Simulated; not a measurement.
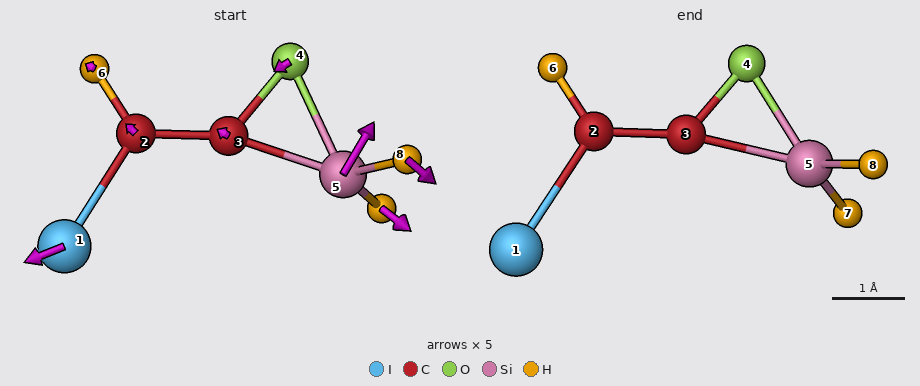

The structure of C2H3IOSi before (left) and after (right) a relaxation, at one scale. The purple arrows give the displacements, 5 times their true length.

A ball-and-stick model, seen from a free direction.

The run prepares an end point of a later path (torsion) calculation, from a guessed geometry.

Method: RHF/def2-SVP.

Input
```yaml
crystal:
  periodic: [false, false, false]
  atoms:
    - { symbol: I, position_ang: [-1.8895, 1.2201, 1.929] }
    - { symbol: C, position_ang: [-0.0595, 0.8974, 1.2277] }
    - { symbol: C, position_ang: [0.157, 0.1464, 0.1668] }
    - { symbol: O, position_ang: [1.3948, -0.2103, -0.4354] }
    - { symbol: Si, position_ang: [-0.0917, -0.8711, -1.1732] }
    - { symbol: H, position_ang: [0.7655, 1.3772, 1.7662] }
    - { symbol: H, position_ang: [-0.1763, -0.2929, -2.5188] }
    - { symbol: H, position_ang: [-0.0081, -2.3239, -1.018] }
basis:
  gaussian: { orbitals: def2-SVP }
hamiltonian:
  xc: hf
relax:
  f_tol: 0.015
  max_steps: 40
```

Launched with:
```bash
dft run input.yaml --threads 1 --pin off --max-ram 2048MiB --backend cpu --events-out ev --progress --plain --runs-dir out
```

Summarise the run.

Over 6 accepted moves (7 points after the start) the energy falls by 0.662 eV. Largest force component: 3.6 eV/Å at the start, 0.0095 eV/Å at the end. The line search rejected the trial step at point 5 of the run. Si5 moves most after the best rigid fit: 0.18 Å. Largest moves by element: Si 0.18 Å, I 0.13 Å, H 0.12 Å, O 0.06 Å, C 0.04 Å. Among the contacts that change: I1–C2 1.986 → 2.095 Å, O4–Si5 1.786 → 1.684 Å, C3–Si5 1.701 → 1.788 Å, C3–O4 1.422 → 1.379 Å. Among the angles between lasting bonds that change: O4–Si5–H7 106.3° → 117.3°, C3–O4–Si5 62.8° → 70.6°, O4–C3–Si5 69.1° → 62.7°. The run took roughly 30 core-seconds on a shared host.
